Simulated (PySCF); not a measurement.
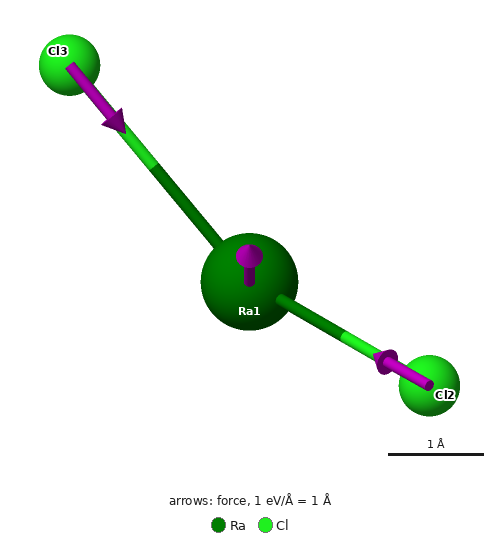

Starting geometry of RaCl2 with the computed forces as purple arrows. The picture is a ball-and-stick view, seen from a free direction.

Level of theory: PySCF 2.14.0, RKS PBE0, Ra CRENBL with ECP78, Cl def2-SVP; non-relativistic Hamiltonian with scalar-relativistic core potentials; density fitting. Set-up: symmetry kept (C2v).

Q: What follows when this structure is relaxed?

A: It isn't relaxed: the largest force vector, on Cl atoms, is 0.94 eV/Å. The final displacements follow the starting forces only in part (cosine between the two patterns 0.67). The largest moves after the best rigid fit, 0.18 Å, are those of Cl2 and Cl3. By element the largest moves are Cl 0.18 Å, Ra 0.03 Å. Near-neighbour distances that change, for instance: Ra1–Cl2 2.967 → 2.823 Å. Bond angles that change, for instance: Cl2–Ra1–Cl3 131.8° → 126.9°. Over 34 geometry steps the energy falls by 0.140 eV. Largest force component: 0.85 eV/Å at the start, 0.0056 eV/Å at the end.

Run time: the PySCF run behind this (3 atoms in its input) took 80 s (wall time) on 2 threads of Arm Neoverse V2. The host was shared with other jobs.
